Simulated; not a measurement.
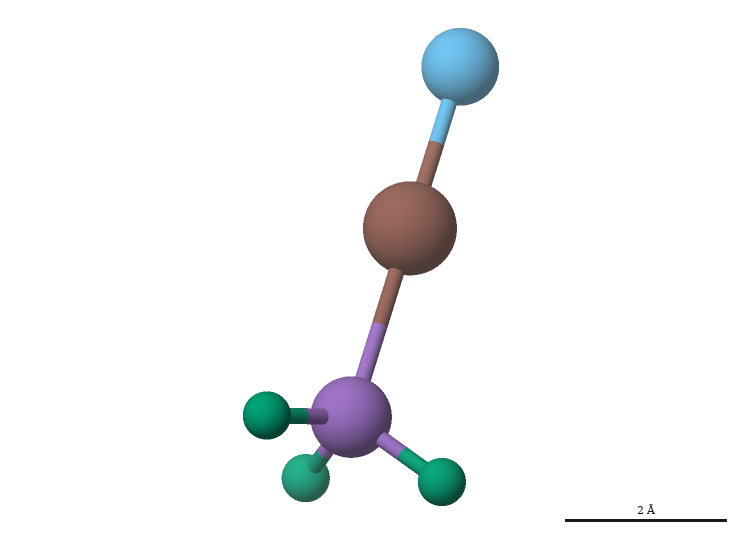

Rendered structure (ball-and-stick style). Every bond is drawn as one stick, whatever its order. Colours: magnesium brown, silicon purple, chlorine blue, hydrogen teal.

What does the picture show?

The molecule is ClH3MgSi. Coordination: 1 Mg linear; 1 Si tetrahedral.

The parts below concern this one geometry. Atoms keep their numbers from picture to picture. The geometry was computed by an optimisation with PBE0-D4/def2-TZVP.

Electronic properties

Properties computed with RKS PBE0-D4/def2-TZVPP.

**Estimate the HOMO energy (Kohn–Sham orbital).**

−7.52 eV.

**Estimate the LUMO energy (Kohn–Sham orbital).**

−1.24 eV.

Vibrations

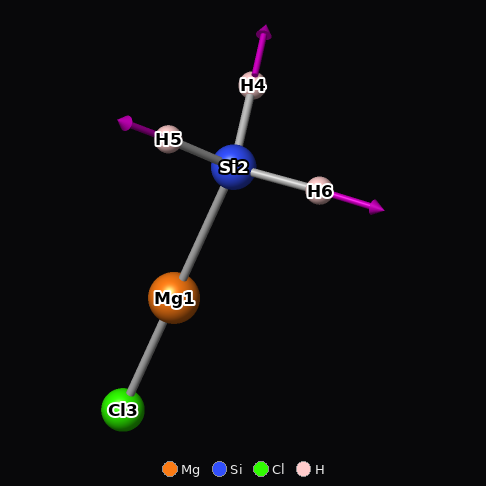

The arrows show one normal mode. Harmonic vibrations computed with RKS PBE0-D4/def2-TZVP at a stationary point of the same level.

**Describe the motion.**

Mostly in-phase stretching of 3 Si–H bonds.

**At what wavenumber does it lie?**

2186 cm⁻¹; it is mode 10 of 12 counted from the lowest.

Dipole moment

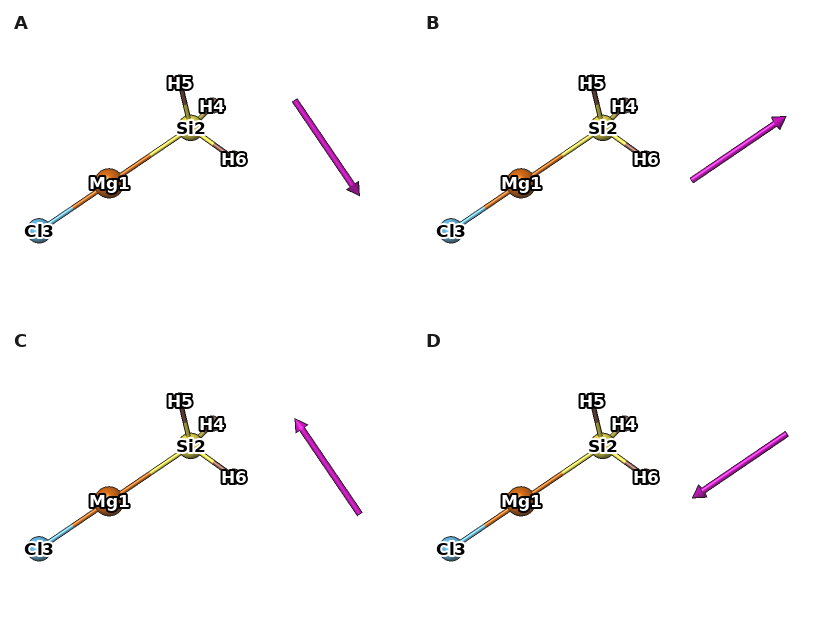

The same molecule four times, each with an arrow. Level of theory: RKS PBE0-D4/def2-TZVP.

**Which arrow points along the dipole moment, from the negative to the positive end?**

B. The dipole moment is 1.51 D; it points from the side of Cl3 to the side of H4, H5, H6 (the outermost atoms at the two ends).

Wall time of the runs with 6 atoms in the input: PBE0-D4/def2-TZVPP, 1.6 s; PBE0-D4/def2-TZVP relaxation, 12 s; PBE0-D4/def2-TZVP vibrational analysis, 36 s. They ran on 4 threads of Intel Xeon at 2.7 GHz. Launch command: `dft run in.yaml --threads 4 --pin off --events-out ev --progress --plain --max-ram 9574MiB`. Each time covers all that its run computed. The hosts were shared, and the program was a development build.
